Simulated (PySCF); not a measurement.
**Geometry relaxation of BClO (charge +1)**

System: BClO (boron chloride oxide), charge +1, multiplicity 2.
Method: HF/3-21G, UHF (PySCF 2.14.0).

The atoms were displaced at random from an optimised geometry. The geometry is that of the parent species in another charge or spin state. Figures and captions count atoms from 1; the log counts them from 0 in places.

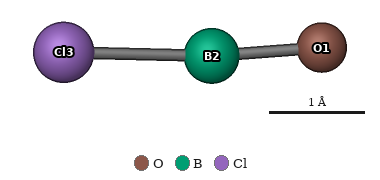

Figure 1. The input geometry (ball-and-stick view, seen at a tilt; atoms are numbered from 1 in the order of the input).

The input (calc.py):
```python
import numpy
from pyscf import gto, symm
from pyscf.hessian import thermo
from pyscf.geomopt.geometric_solver import kernel as optimise

mol = gto.M(
    atom='input.xyz',
    basis='3-21g',
    charge=1,
    spin=1,
    verbose=3,
    max_memory=1860,
)

myscf = mol.UHF()
myscf.conv_tol = 1e-10
myscf = myscf.newton()
converged, mol_eq = optimise(myscf, maxsteps=80)
print('converged:', converged)
print(mol_eq.tostring())

myscf.reset(mol_eq)
mol = mol_eq
myscf.kernel()
e_tot = myscf.e_tot
print('E(%s) = %.9f' % ('HF', e_tot))
hess = myscf.Hessian().kernel()
modes = thermo.harmonic_analysis(mol, hess)
print('frequencies (1/cm)', numpy.round(modes['freq_wavenumber'], 1))
symm.geom.TOLERANCE = 1e-3  # for the symmetry number
th = thermo.thermo(myscf, modes['freq_au'], 298.15, 101325)
thermo.dump_thermo(mol, th)
```

File input.xyz:
```
3
BClO
O      0.972534     0.626122     0.610606
B      0.118696     0.045880     0.052302
Cl    -1.120193    -0.612555    -0.661327
```

Machine: 1 thread of AMD EPYC (Zen 4), 16 GiB of memory available, shared host.

Launch command:
```bash
OMP_NUM_THREADS=1 python calc.py
```

Output:
```
#|     Arguments passed to driver run_optimizer():      |#
customengine              <pyscf.geomopt.geometric_solver.PySCFEngine object>
maxiter                   80
----------------------------------------------------------
Custom engine selected.
Bonds will be generated from interatomic distances less than 1.20 times sum of covalent radii
9 internal coordinates being used (instead of 9 Cartesians)
Internal coordinate system (atoms numbered from 1):
Distance 1-2
Distance 2-3
LinearAngleX 1-2-3
LinearAngleY 1-2-3
Translation-X 1-3
Translation-Y 1-3
Translation-Z 1-3
Rotation-A 1-3
Rotation-B 1-3
Rotation-C 1-3
<class 'geometric.internal.Distance'> : 2
<class 'geometric.internal.LinearAngle'> : 2
<class 'geometric.internal.TranslationX'> : 1
<class 'geometric.internal.TranslationY'> : 1
<class 'geometric.internal.TranslationZ'> : 1
<class 'geometric.internal.RotationA'> : 1
<class 'geometric.internal.RotationB'> : 1
<class 'geometric.internal.RotationC'> : 1
> ===== Optimization Info: ====
> Job type: Energy minimization
> Maximum number of optimization cycles: 80
> Initial / maximum trust radius (Angstrom): 0.100 / 0.300
> Convergence Criteria:
> Will converge when all 5 criteria are reached:
>  |Delta-E| < 1.00e-06
>  RMS-Grad  < 3.00e-04
>  Max-Grad  < 4.50e-04
>  RMS-Disp  < 1.20e-03
>  Max-Disp  < 1.80e-03
> === End Optimization Info ===

Geometry optimization cycle 1
Cartesian coordinates (Angstrom)
 Atom        New coordinates             dX        dY        dZ
   O   0.972534   0.626122   0.610606    0.000000  0.000000  0.000000
   B   0.118696   0.045880   0.052302    0.000000 -0.000000  0.000000
  Cl  -1.120193  -0.612555  -0.661327    0.000000  0.000000  0.000000

WARN: Mole.unit (angstrom) is changed to Bohr

WARN: HOMO -0.474369373255711 >= LUMO -0.474369373255711

converged SCF energy = -555.912965816628  <S^2> = 0.77283998  2S+1 = 2.022711
--------------- SecondOrderUHF_Scanner gradients ---------------
         x                y                z
0 O    -0.1934003113    -0.1264887610    -0.1238628271
1 B     0.1562460165     0.1033374623     0.1006712187
2 Cl     0.0371542948     0.0231512987     0.0231916084
----------------------------------------------
cycle 1: E = -555.912965817  dE = -555.913  norm(grad) = 0.341212
Step    0 : Gradient = 1.970e-01/2.622e-01 (rms/max) Energy = -555.9129658166
Hessian Eigenvalues: 5.00000e-02 5.00000e-02 5.00000e-02 ... 2.50000e-01 5.65811e-01 1.19269e+00

Geometry optimization cycle 2
Cartesian coordinates (Angstrom)
 Atom        New coordinates             dX        dY        dZ
   O   1.048901   0.662453   0.652360    0.076367  0.036331  0.041754
   B   0.091997   0.046677   0.044798   -0.026699  0.000797 -0.007504
  Cl  -1.169861  -0.649683  -0.695577   -0.049668 -0.037128 -0.034250
converged SCF energy = -555.948572858661  <S^2> = 0.76170753  2S+1 = 2.0116735
--------------- SecondOrderUHF_Scanner gradients ---------------
         x                y                z
0 O    -0.0428331901    -0.0249095701    -0.0258004298
1 B     0.0370361598     0.0196977788     0.0213408818
2 Cl     0.0057970303     0.0052117913     0.0044595481
----------------------------------------------
cycle 2: E = -555.948572859  dE = -0.035607  norm(grad) = 0.0735976
Step    1 : Displace = 6.996e-02/9.431e-02 (rms/max) Trust = 1.000e-01 (=) Grad = 4.249e-02/5.586e-02 (rms/max) E (change) = -555.9485728587 (-3.561e-02) Quality = 1.143
Hessian Eigenvalues: 5.00000e-02 5.00000e-02 5.00000e-02 ... 2.48001e-01 5.56967e-01 9.61671e-01

Geometry optimization cycle 3
Cartesian coordinates (Angstrom)
 Atom        New coordinates             dX        dY        dZ
   O   1.072486   0.668018   0.662282    0.023586  0.005564  0.009922
   B   0.078652   0.053771   0.044568   -0.013345  0.007094 -0.000230
  Cl  -1.180102  -0.662342  -0.705269   -0.010241 -0.012659 -0.009692
converged SCF energy = -555.950948251849  <S^2> = 0.76071971  2S+1 = 2.0106911
--------------- SecondOrderUHF_Scanner gradients ---------------
         x                y                z
0 O    -0.0138659889    -0.0072103660    -0.0079033463
1 B     0.0138111500     0.0061055411     0.0073060756
2 Cl     0.0000548389     0.0011048249     0.0005972707
----------------------------------------------
cycle 3: E = -555.950948252  dE = -0.00237539  norm(grad) = 0.0242838
Step    2 : Displace = 2.060e-02/2.615e-02 (rms/max) Trust = 1.414e-01 (+) Grad = 1.402e-02/1.751e-02 (rms/max) E (change) = -555.9509482518 (-2.375e-03) Quality = 1.294
Hessian Eigenvalues: 5.00000e-02 5.00000e-02 5.00000e-02 ... 2.31797e-01 5.50425e-01 7.16265e-01

Geometry optimization cycle 4
Cartesian coordinates (Angstrom)
 Atom        New coordinates             dX        dY        dZ
   O   1.083885   0.668584   0.665960    0.011398  0.000566  0.003678
   B   0.069670   0.059447   0.044888   -0.008982  0.005675  0.000320
  Cl  -1.182518  -0.668584  -0.709267   -0.002416 -0.006242 -0.003998
converged SCF energy = -555.951253984728  <S^2> = 0.76041286  2S+1 = 2.0103859
--------------- SecondOrderUHF_Scanner gradients ---------------
         x                y                z
0 O    -0.0016793389    -0.0004893811    -0.0007552286
1 B     0.0025683293     0.0005856348     0.0010693767
2 Cl    -0.0008889904    -0.0000962537    -0.0003141481
----------------------------------------------
cycle 4: E = -555.951253985  dE = -0.000305733  norm(grad) = 0.00355122
Step    3 : Displace = 1.029e-02/1.194e-02 (rms/max) Trust = 2.000e-01 (+) Grad = 2.050e-03/2.843e-03 (rms/max) E (change) = -555.9512539847 (-3.057e-04) Quality = 1.119
Hessian Eigenvalues: 5.00000e-02 5.00000e-02 5.00000e-02 ... 2.30686e-01 5.66519e-01 6.73787e-01

Geometry optimization cycle 5
Cartesian coordinates (Angstrom)
 Atom        New coordinates             dX        dY        dZ
   O   1.085874   0.667692   0.666081    0.001989 -0.000892  0.000121
   B   0.067033   0.061543   0.045209   -0.002637  0.002096  0.000321
  Cl  -1.181869  -0.669788  -0.709709    0.000648 -0.001205 -0.000441
converged SCF energy = -555.951263685607  <S^2> = 0.76037585  2S+1 = 2.0103491
--------------- SecondOrderUHF_Scanner gradients ---------------
         x                y                z
0 O     0.0000610596     0.0002888563     0.0001700840
1 B     0.0003455332    -0.0002566375    -0.0000326387
2 Cl    -0.0004065929    -0.0000322188    -0.0001374453
----------------------------------------------
cycle 5: E = -555.951263686  dE = -9.70088e-06  norm(grad) = 0.000698329
Step    4 : Displace = 2.468e-03/3.388e-03 (rms/max) Trust = 2.828e-01 (+) Grad = 4.032e-04/4.316e-04 (rms/max) E (change) = -555.9512636856 (-9.701e-06) Quality = 1.204
Hessian Eigenvalues: 5.00000e-02 5.00000e-02 5.00000e-02 ... 2.30686e-01 5.42764e-01 8.10555e-01

Geometry optimization cycle 6
Cartesian coordinates (Angstrom)
 Atom        New coordinates             dX        dY        dZ
   O   1.086442   0.666890   0.665827    0.000568 -0.000802 -0.000254
   B   0.065809   0.062809   0.045512   -0.001224  0.001266  0.000303
  Cl  -1.181213  -0.670252  -0.709758    0.000656 -0.000464 -0.000049
converged SCF energy = -555.95126524671  <S^2> = 0.76037315  2S+1 = 2.0103464
--------------- SecondOrderUHF_Scanner gradients ---------------
         x                y                z
0 O     0.0002693089     0.0002676517     0.0002206563
1 B    -0.0001976952    -0.0003142053    -0.0002239416
2 Cl    -0.0000716138     0.0000465535     0.0000032854
----------------------------------------------
cycle 6: E = -555.951265247  dE = -1.5611e-06  norm(grad) = 0.000622992
Step    5 : Displace = 1.274e-03/1.789e-03 (rms/max) Trust = 3.000e-01 (+) Grad = 3.597e-04/4.392e-04 (rms/max) E (change) = -555.9512652467 (-1.561e-06) Quality = 1.331
Hessian Eigenvalues: 5.00000e-02 5.00000e-02 5.00000e-02 ... 2.30686e-01 5.32781e-01 8.02270e-01

Geometry optimization cycle 7
Cartesian coordinates (Angstrom)
 Atom        New coordinates             dX        dY        dZ
   O   1.086647   0.666301   0.665578    0.000206 -0.000590 -0.000249
   B   0.065168   0.063672   0.045776   -0.000641  0.000863  0.000264
  Cl  -1.180778  -0.670525  -0.709773    0.000435 -0.000273 -0.000015
converged SCF energy = -555.951265700606  <S^2> = 0.76037773  2S+1 = 2.0103509
--------------- SecondOrderUHF_Scanner gradients ---------------
         x                y                z
0 O     0.0001254616     0.0000925246     0.0000858786
1 B    -0.0001936904    -0.0001479440    -0.0001352699
2 Cl     0.0000682288     0.0000554195     0.0000493913
----------------------------------------------
cycle 7: E = -555.951265701  dE = -4.53896e-07  norm(grad) = 0.000345751
```

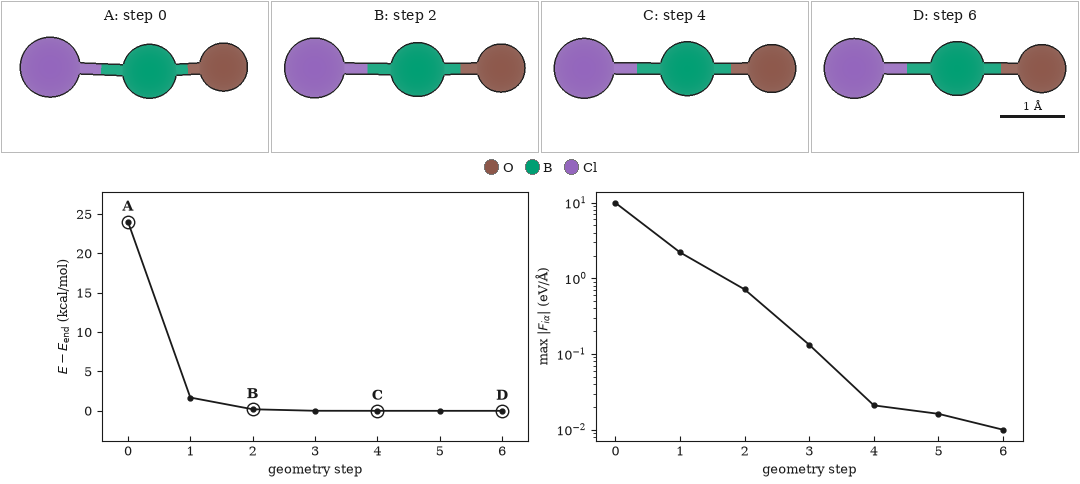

Figure 2. Frames of the relaxation (ball-and-stick view, seen on its broad side) above the curves, on which the letters mark them (steps are counted from 0).

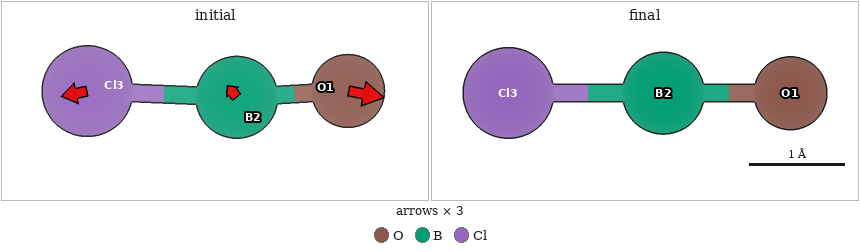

Figure 3. Before (left) and after (right) the relaxation, at one scale (ball-and-stick view, seen on its broad side). The red arrows give the displacements, magnified 3 times. After 6 geometry steps the energy has fallen by 24.0 kcal/mol. The largest force component goes from 9.9 to 0.01 eV/Å. The largest move after the best rigid fit is that of O1, 0.13 Å. Largest moves by element: O 0.13 Å, Cl 0.10 Å, B 0.06 Å. Among the contacts that change: O1–B2 1.174 → 1.338 Å, B2–Cl3 1.574 → 1.632 Å. Among the angles that change: O1–B2–Cl3 174.3° → 180.0°. (Atoms are counted from 1 in the order of the input.)

```
Step    6 : Displace = 8.043e-04/1.109e-03 (rms/max) Trust = 3.000e-01 (=) Grad = 1.996e-04/2.787e-04 (rms/max) E (change) = -555.9512657006 (-4.539e-07) Quality = 1.187
Hessian Eigenvalues: 5.00000e-02 5.00000e-02 5.00000e-02 ... 2.30686e-01 5.32781e-01 8.02270e-01
Converged! =D

converged: True
O           1.08664727        0.66630070        0.66557769
B           0.06516783        0.06367171        0.04577612
Cl         -1.18077811       -0.67052540       -0.70977282

WARN: HOMO -0.457233893743562 >= LUMO -0.457233893743562

converged SCF energy = -555.9512657006  <S^2> = 0.7603783  2S+1 = 2.0103515
E(HF) = -555.951265701
frequencies (1/cm) [ 378.3  378.8  707.  1703.2]
temperature 298.1500 [K]
pressure 101325.00 [Pa]
Rotational constants [GHz] 498364744.84138 4.96889 4.96889
Symmetry number 1
Zero-point energy (ZPE) 0.00722 [Eh]   18944.243 [J/mol]
                           tot       elec      trans        rot        vib
Entropy [J/mol/K]       243.651      5.763    160.270     67.606     10.011
Cv [J/mol/K]             37.036      0.000     12.472      8.314     16.250
Cp [J/mol/K]             45.351      0.000     20.786      8.314     16.250
Internal energy [J/mol]                      3718.434   2478.956  20975.379
Internal energy [Eh]   -555.94092  -555.95127
Enthalpy [J/mol]                             6197.391   2478.956  20975.379
Enthalpy [Eh]          -555.93997
Gibbs free energy [J/mol]                  -41587.155 -17677.712  17990.461
Gibbs free energy [Eh] -555.96764
```

Trajectory as extended XYZ (Å, eV, eV/Å), 7 frames, from step=0 to step=6:
```
3
Properties=species:S:1:pos:R:3:forces:R:3 step=0 energy=-15127.16243
O     0.9725    0.6261    0.6106    9.9450   6.5043   6.3693
B     0.1187    0.0459    0.0523   -8.0345  -5.3138  -5.1767
Cl   -1.1202   -0.6126   -0.6613   -1.9106  -1.1905  -1.1926
3
Properties=species:S:1:pos:R:3:forces:R:3 step=1 energy=-15128.13135
O     1.0489    0.6625    0.6524    2.2026   1.2809   1.3267
B     0.0920    0.0467    0.0448   -1.9045  -1.0129  -1.0974
Cl   -1.1699   -0.6497   -0.6956   -0.2981  -0.2680  -0.2293
3
Properties=species:S:1:pos:R:3:forces:R:3 step=2 energy=-15128.19599
O     1.0725    0.6680    0.6623    0.7130   0.3708   0.4064
B     0.0787    0.0538    0.0446   -0.7102  -0.3140  -0.3757
Cl   -1.1801   -0.6623   -0.7053   -0.0028  -0.0568  -0.0307
3
Properties=species:S:1:pos:R:3:forces:R:3 step=3 energy=-15128.20431
O     1.0839    0.6686    0.6660    0.0864   0.0252   0.0388
B     0.0697    0.0594    0.0449   -0.1321  -0.0301  -0.0550
Cl   -1.1825   -0.6686   -0.7093    0.0457   0.0050   0.0162
3
Properties=species:S:1:pos:R:3:forces:R:3 step=4 energy=-15128.20457
O     1.0859    0.6677    0.6661   -0.0031  -0.0149  -0.0087
B     0.0670    0.0615    0.0452   -0.0178   0.0132   0.0017
Cl   -1.1819   -0.6698   -0.7097    0.0209   0.0017   0.0071
3
Properties=species:S:1:pos:R:3:forces:R:3 step=5 energy=-15128.20461
O     1.0864    0.6669    0.6658   -0.0138  -0.0138  -0.0113
B     0.0658    0.0628    0.0455    0.0102   0.0162   0.0115
Cl   -1.1812   -0.6703   -0.7098    0.0037  -0.0024  -0.0002
3
Properties=species:S:1:pos:R:3:forces:R:3 step=6 energy=-15128.20462
O     1.0866    0.6663    0.6656   -0.0065  -0.0048  -0.0044
B     0.0652    0.0637    0.0458    0.0100   0.0076   0.0070
Cl   -1.1808   -0.6705   -0.7098   -0.0035  -0.0029  -0.0025
```

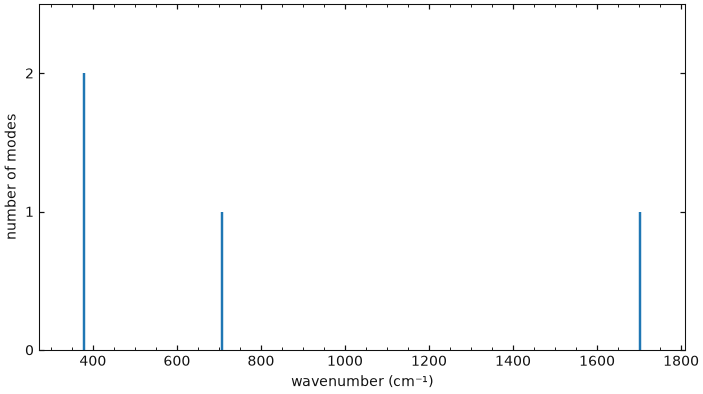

Figure 4. Harmonic vibrational wavenumbers from the force constants; neighbouring modes closer than 6 cm⁻¹ are counted in one stick. 4 modes from 378 to 1703 cm⁻¹, none imaginary.

Results in brief:

| quantity | value |
| --- | --- |
| outcome | converged |
| total energy | −555.951266 hartree |
| basis functions | 31 |
| ⟨S²⟩ | 0.760 |
| zero-point energy | 0.007215 hartree |
| wavenumbers, lowest and highest | 378 and 1703 cm⁻¹ |
| wall time | 2.5 s |
| peak memory | 0.14 GiB |

The record of the run, not the program, notes: dipole of an ion depends on the origin.
